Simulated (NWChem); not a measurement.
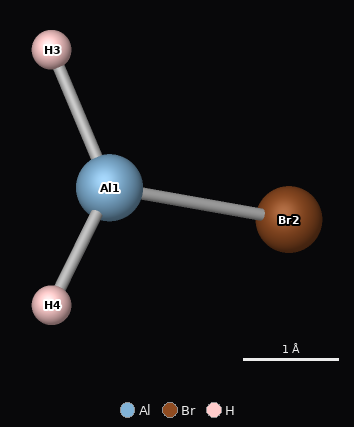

Fig. 1: The structure as given in the input (ball-and-stick view, seen at a tilt; atoms are numbered from 1 in the order of the input). Sticks mark near contacts. Bond lengths as drawn: Al–Br 2.26 Å and Al–H 1.58 Å.

NMR shielding calculation of AlH2Br

- system: AlH2Br, SMILES [AlH2][Br]
- method: BP86/6-31G*, RKS (NWChem 7.3.0)

The geometry comes from this level: PBE0-D4/def2-TZVP.

### Input
```
start geom
memory total 2200 mb

geometry noautosym nocenter noautoz
  load geom.xyz
end

basis spherical bse
  * library 6-31G*
end

dft
  xc becke88 perdew86
  mult 1
  grid fine
  convergence energy 1e-06
  maxiter 100
  mulliken
  print low
end

property
  shielding
end

task dft property
```

### File geom.xyz
```
4

Al    -0.148300    -0.064700    -0.110300
Br     1.684900     0.496600     1.079700
H     -0.561600    -1.584800    -0.139200
H     -0.919700     1.092700    -0.850400
```

Run on 1 thread of Intel Xeon (Emerald Rapids), 16 GiB of memory available, shared host.

Launched with:
```bash
nwchem geom.nw > geom.out
```

### Log
```
Northwest Computational Chemistry Package (NWChem) 7.3.0
             --------------------------------------------------------

           Job information
           ---------------

    nwchem branch   = 7.3.0
    use scalapack   = T
    input           = geom.nw
    prefix          = geom.
    data base       = ./geom.db
    status          = startup
    nproc           =        1

           Memory information
           ------------------

    heap     =     72089598 doubles =      550.0 Mbytes
    stack    =     72089595 doubles =      550.0 Mbytes
    global   =    144179200 doubles =     1100.0 Mbytes (distinct from heap & stack)
    total    =    288358393 doubles =     2200.0 Mbytes
    verify   = yes
    hardfail = no

           Directory information
           ---------------------

  0 permanent = .
  0 scratch   = .

                                NWChem Input Module
                                -------------------

 Scaling coordinates for geometry "geometry" by  1.889725989
 (inverse scale =  0.529177249)

                             Geometry "geometry" -> ""
                             -------------------------

 Output coordinates in angstroms (scale by  1.889725989 to convert to a.u.)

  No.       Tag          Charge          X              Y              Z
 ---- ---------------- ---------- -------------- -------------- --------------
    1 Al                  13.0000    -0.14830000    -0.06470000    -0.11030000
    2 Br                  35.0000     1.68490000     0.49660000     1.07970000
    3 H                    1.0000    -0.56160000    -1.58480000    -0.13920000
    4 H                    1.0000    -0.91970000     1.09270000    -0.85040000

      Atomic Mass
      -----------

      Al                26.981540
      Br                79.916500
      H                  1.007825

 Effective nuclear repulsion energy (a.u.)     126.8633379360

            Nuclear Dipole moment (a.u.)
            ----------------------------
        X                 Y               Z
 ---------------- ---------------- ----------------
   104.9975222953    30.3259447195    66.8320493121

            XYZ format geometry
            -------------------
     4
 geometry
 Al                   -0.14830000    -0.06470000    -0.11030000
 Br                    1.68490000     0.49660000     1.07970000
 H                    -0.56160000    -1.58480000    -0.13920000
 H                    -0.91970000     1.09270000    -0.85040000

 ==============================================================================
                                internuclear distances
 ------------------------------------------------------------------------------
       center one      |      center two      | atomic units |  angstroms
 ------------------------------------------------------------------------------
    2 Br               |   1 Al               |     4.26416  |     2.25650
    3 H                |   1 Al               |     2.97736  |     1.57555
    4 H                |   1 Al               |     2.97737  |     1.57556
 ------------------------------------------------------------------------------
                         number of included internuclear distances:          3
 ==============================================================================

 ==============================================================================
                                 internuclear angles
 ------------------------------------------------------------------------------
        center 1       |       center 2       |       center 3       |  degrees
 ------------------------------------------------------------------------------
    2 Br               |   1 Al               |   3 H                |   117.57
    2 Br               |   1 Al               |   4 H                |   117.56
    3 H                |   1 Al               |   4 H                |   124.87
 ------------------------------------------------------------------------------
                            number of included internuclear angles:          3
 ==============================================================================

 Summary of "ao basis" -> "" (spherical)
 ------------------------------------------------------------------------------
       Tag                 Description            Shells   Functions and Types
 ---------------- ------------------------------  ------  ---------------------
 *                           6-31G*                   on all atoms

  perdew86 is a nonlocal functional; adding perdew81 local functional.
                              NWChem Property Module
                              ----------------------

  itol2e modified to match energy
  convergence criterion.

                                 NWChem DFT Module
                                 -----------------

                      Basis "ao basis" -> "ao basis" (spherical)
                      -----
  [basis functions not shown]

 Summary of "ao basis" -> "ao basis" (spherical)
 ------------------------------------------------------------------------------
       Tag                 Description            Shells   Functions and Types
 ---------------- ------------------------------  ------  ---------------------
 Al                          6-31G*                  8       18   4s3p1d
 Br                          6-31G*                 12       32   5s4p3d
 H                           6-31G*                  2        2   2s

  Caching 1-el integrals
   Time after variat. SCF:      0.4

     ---------------------------------------------
      Total Density - Mulliken Population Analysis
     ---------------------------------------------

    Atom       Charge   Shell Charges
 -----------   ------   -------------------------------------------------------
    1 Al  13    12.26   2.00  2.00  5.97  0.87  0.84  0.27  0.19  0.11
    2 Br  35    35.47   2.00  2.00  6.00  2.00  5.99  1.56  3.99  0.38  1.54  6.97  2.93  0.12
    3 H    1     1.13   0.47  0.66
    4 H    1     1.13   0.47  0.66
   Time prior to 1st pass:      0.4

           Memory utilization after 1st SCF pass:
           Heap Space remaining (MW):       36.87            36872454
          Stack Space remaining (MW):       72.09            72089148

   convergence    iter        energy       DeltaE   RMS-Dens  Diis-err    time
 ---------------- ----- ----------------- --------- --------- ---------  ------
 d= 0,ls=0.0,diis     1  -2817.7713551447 -2.94D+03  1.76D-02  2.43D-01     1.2
 d= 0,ls=0.0,diis     2  -2817.7558832713  1.55D-02  1.26D-02  2.97D-01     1.9
 d= 0,ls=0.0,diis     3  -2817.7968887948 -4.10D-02  3.66D-03  2.10D-02     2.6
 d= 0,ls=0.0,diis     4  -2817.8005228935 -3.63D-03  7.38D-04  6.33D-04     3.3
 d= 0,ls=0.0,diis     5  -2817.8006320172 -1.09D-04  1.33D-04  7.35D-05     4.0
  Resetting Diis
 d= 0,ls=0.0,diis     6  -2817.8006425845 -1.06D-05  1.66D-05  4.83D-07     4.7
 d= 0,ls=0.0,diis     7  -2817.8006426550 -7.04D-08  8.59D-06  2.11D-08     5.4

         Total DFT energy =    -2817.800642654977
      One electron energy =    -4172.861502186098
           Coulomb energy =     1339.194366239682
    Exchange-Corr. energy =     -110.996844644587
 Nuclear repulsion energy =      126.863337936027

 Numeric. integr. density =       49.999999492426

     Total iterative time =      4.9s

     ---------------------------------------------
      Total Density - Mulliken Population Analysis
     ---------------------------------------------

    Atom       Charge   Shell Charges
 -----------   ------   -------------------------------------------------------
    1 Al  13    12.64   2.00  2.00  5.96  0.95  1.22  0.19  0.18  0.15
    2 Br  35    35.24   2.00  2.00  6.00  2.00  5.98  1.64  3.86  0.30  1.43  6.94  2.91  0.16
    3 H    1     1.06   0.49  0.58
    4 H    1     1.06   0.49  0.58

     -------------------------------------------
      Total Density - Lowdin Population Analysis
     -------------------------------------------

    Atom       Charge   Shell Charges
 -----------   ------   -------------------------------------------------------
    1 Al  13    12.77   2.00  1.98  5.89  0.67  1.16  0.35  0.50  0.22
    2 Br  35    35.13   2.00  2.00  5.99  2.00  5.90  1.28  3.49  0.55  1.90  6.70  3.08  0.24
    3 H    1     1.05   0.47  0.58
    4 H    1     1.05   0.47  0.58

          -----------------------------------------
          Chemical Shielding Tensors (GIAO, in ppm)
          -----------------------------------------

                                NWChem CPHF Module
                                ------------------

  scftype          =     RHF
  nclosed          =       25
  nopen            =        0
  variables        =      725
  # of vectors     =        3
  tolerance        = 0.10D-03
  level shift      = 0.00D+00
  max iterations   =       50
  max subspace     =       30

 SCF residual:    3.0167158386178682E-004

Iterative solution of linear equations
  No. of variables      725
  No. of equations        3
  Maximum subspace       30
        Iterations       50
       Convergence  1.0D-04
        Start time     13.4

   iter   nsub   residual    time
   ----  ------  --------  ---------
     1      3    5.31D-04      15.9
     2      6    9.76D-08      18.3

 Wrote CPHF data to ./geom.shieldcphf

 Calc. par tensor-> nonrel
      Atom:    1  Al
        Diamagnetic
    800.6883      1.7263      1.4179
      1.7263    791.4595      2.3770
      1.4179      2.3770    798.8320

        Paramagnetic
   -460.3440    -16.5365    -48.0019
    -16.5365   -435.1644     -3.4840
    -48.0019     -3.4840   -420.9766

        Total Shielding Tensor
    340.3443    -14.8102    -46.5840
    -14.8102    356.2951     -1.1070
    -46.5840     -1.1070    377.8554

           isotropic =     358.1649
          anisotropy =      78.2843

          Principal Components and Axis System
                 1           2           3
              410.3544    358.5696    305.5708

      1        -0.5688     -0.1282      0.8124
      2         0.1392      0.9585      0.2487
      3         0.8106     -0.2546      0.5274

      Atom:    2  Br
        Diamagnetic
   3124.8940      1.8506      3.7311
      1.8506   3119.0634      1.3090
      3.7311      1.3090   3121.5175

        Paramagnetic
   -431.0391     55.5964   -149.1045
     55.5964  -1086.0969    185.6952
   -149.1045    185.6952   -368.6827

        Total Shielding Tensor
   2693.8550     57.4470   -145.3734
     57.4470   2032.9665    187.0042
   -145.3734    187.0042   2752.8348

           isotropic =    2493.2188
          anisotropy =     590.6202

          Principal Components and Axis System
                 1           2           3
             2886.9655   2617.0798   1975.6110

      1        -0.5688      0.8124     -0.1282
      2         0.1392      0.2487      0.9585
      3         0.8106      0.5274     -0.2546

      Atom:    3  H
        Diamagnetic
     25.9730      4.4238      0.8322
      4.4238     34.3944      1.2680
      0.8322      1.2680     24.0704

        Paramagnetic
     -1.0567     -1.1796     -0.0355
     -1.1796     -4.8080     -0.1251
     -0.0355     -0.1251     -0.7208

        Total Shielding Tensor
     24.9163      3.2442      0.7967
      3.2442     29.5865      1.1429
      0.7967      1.1429     23.3496

           isotropic =      25.9508
          anisotropy =       8.2983

          Principal Components and Axis System
                 1           2           3
               31.4830     23.3825     22.9868

      1         0.4529      0.6865     -0.5688
      2         0.8757     -0.4624      0.1393
      3         0.1674      0.5612      0.8106

      Atom:    4  H
        Diamagnetic
     28.4306     -4.3877      4.0703
     -4.3877     28.7684     -3.9488
      4.0703     -3.9488     27.2386

        Paramagnetic
     -1.8340      1.6076     -1.0597
      1.6076     -3.0285      1.5250
     -1.0597      1.5250     -1.7229

        Total Shielding Tensor
     26.5966     -2.7801      3.0106
     -2.7801     25.7399     -2.4237
      3.0106     -2.4237     25.5157

           isotropic =      25.9507
          anisotropy =       8.2983

          Principal Components and Axis System
                 1           2           3
               31.4829     23.3825     22.9867

      1         0.6423      0.5137     -0.5688
      2        -0.5403      0.8298      0.1392
      3         0.5435      0.2179      0.8106

 Task  times  cpu:       18.5s     wall:       18.5s
 Total times  cpu:       18.5s     wall:       18.5s
```

### Results in brief

```csv
quantity,value
outcome,converged
total energy,−2817.800643 hartree
"isotropic shielding, Al",358.2 ppm
"isotropic shielding, Br",2493.2 ppm
"isotropic shielding, H",26.0 ppm
wall time,19 s
peak memory,0.12 GiB
```
